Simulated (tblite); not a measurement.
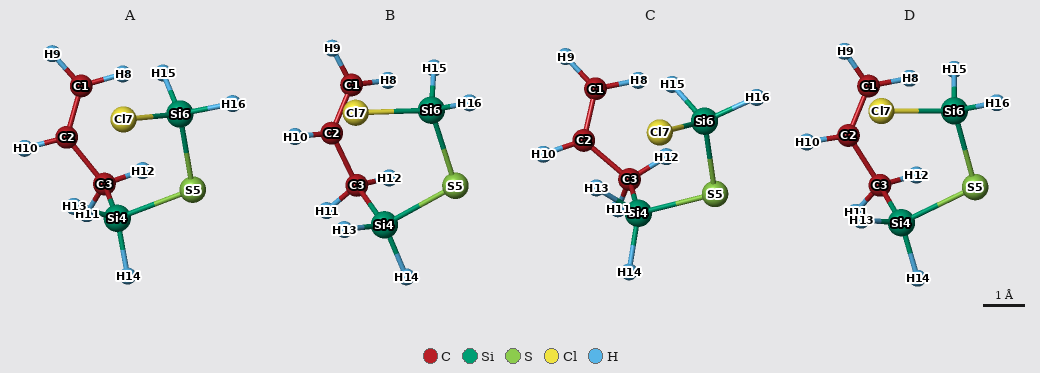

4 geometries from one relaxation of C3H9ClSSi2, in shuffled order. The picture is a ball-and-stick view, seen from a free direction.

Theory: tblite, GFN2-xTB geometry optimisation, gas phase. 

Put them in the order of the run, from the start to the converged end.

C, A, D, B. They are steps 0, 67, 97, 168, at +10.3 kcal/mol, +1.35 kcal/mol, +0.62 kcal/mol relative to the last. The largest move after the best rigid fit is that of Cl7, 1.83 Å. By element the largest moves are Cl 1.83 Å, H 1.05 Å, Si 0.57 Å, C 0.56 Å, S 0.24 Å. Near-neighbour distances that change, for instance: Si6–Cl7 2.081 → 2.013 Å, Si4–H13 1.509 → 1.458 Å, Si6–H15 1.495 → 1.452 Å, C3–Si4 1.871 → 1.909 Å. Among the angles between lasting bonds that change: S5–Si4–H14 112.6° → 101.5°, C1–C2–C3 116.6° → 124.5°, S5–Si6–H16 111.1° → 103.4°. Groups turn about C3–Si4 by about 50°, S5–Si6 by about 45°, Si4–S5 by about 25°. The energy falls by 10.3 kcal/mol in 168 geometry steps.

Run time: the GFN2-xTB geometry optimisation behind this (16 atoms in its input) took 2.9 s of wall time on one thread of Arm Neoverse N1, with a peak memory of 0.18 GiB. The host was shared, so the time is rough.
